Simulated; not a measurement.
# Atoms in ZnBr₂

ZnBr₂ (space group P4₂/mnm, No. 136), a = 6.378 Å and c = 3.709 Å. Cell and atoms were relaxed with PBEsol.

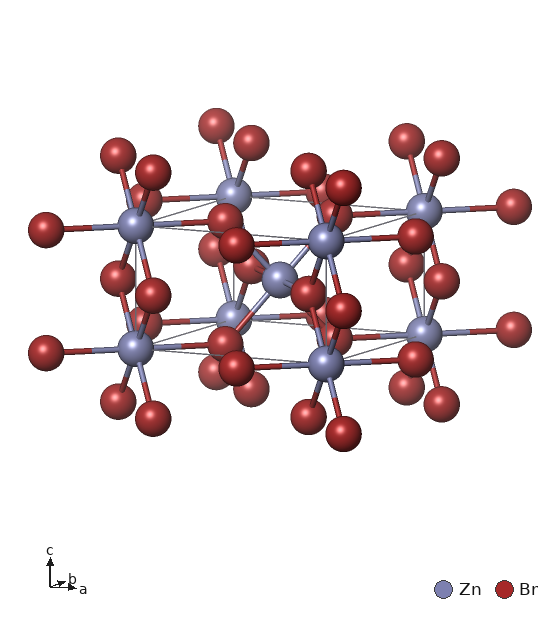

The frame is the conventional cell. Atoms beyond the cell are drawn where they complete the neighbours of those inside.

Each Zn has six Br neighbours, four at 2.52 Å and two at 2.80 Å, at the corners of a distorted octahedron. The ZnBr₆ octahedra share edges and corners with one another. Each Br is bound to three Zn. The bonds link all atoms into one three-dimensional net.

With 2 formula units in a cell of 150.9 Å³ the density is 4.96 g/cm³. This arrangement was built for the calculation; it isn't taken from a measured crystal.

Measured cost: 6.6 s on 4 threads of Intel Xeon Platinum 8488C (Sapphire Rapids), shared host (cell relaxation, PBEsol, ZnBr2, 6 atoms, k-mesh 6×6×8, cutoff 420 eV).
